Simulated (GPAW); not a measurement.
# Mn₃PdN: crystal density minus free atoms

Mn₃PdN, cubic, space group Pm3̄m (No. 221), a = 3.939 Å. Plotted is the density by PBE in GPAW (a 550 eV cutoff and 6 × 6 × 6 k-points) minus the superposed densities of free spherical atoms, in a plane that holds the shortest Mn–N distance. The cell and the atoms were relaxed with PBE first. The run is spin-polarised and started ferromagnetic. Orange marks more electrons than in the free atoms, purple fewer; grey discs hide the 0.65 Å about each nucleus in or near the plane.

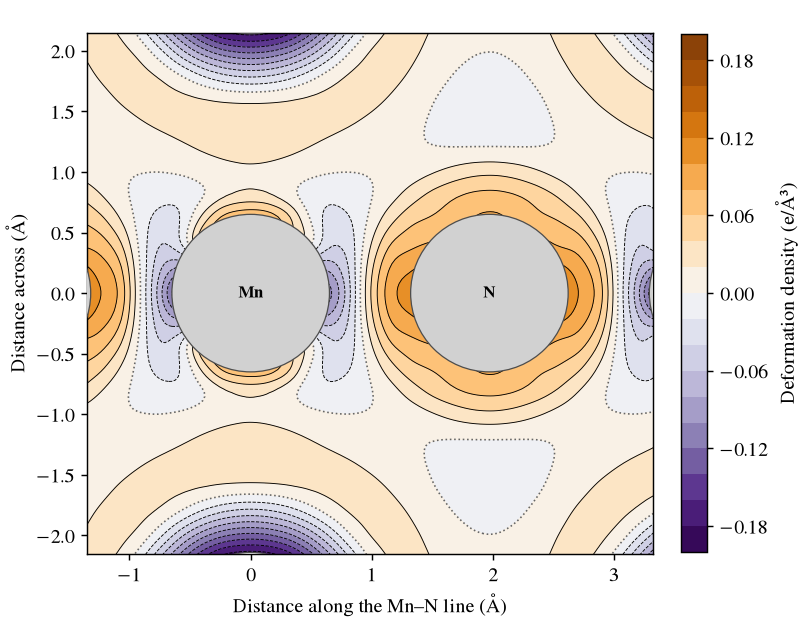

Mn and N are 1.97 Å apart. Halfway between them the deformation density is 0.044 e/Å³. Counted over the region closer to an atom than to any other, the charges are N −0.34 e, Mn +0.01 e and Pd +0.31 e (positive where electrons were lost). In the whole cell, more than half an ångström from the nuclei, the deformation density runs from −0.225 to 0.159 e/Å³. The run says nothing on whether this crystal structure is the stable one.

Unless a measurement is named, the values are calculated.

Measured cost: 27 s on 4 MPI ranks of Intel Xeon Platinum 8581C at 2.10GHz (Emerald Rapids), shared host (GPAW, SCF and density, PBE, spin-polarised, Mn3PdN, 5 atoms, k-mesh 6×6×6, cutoff 550 eV).
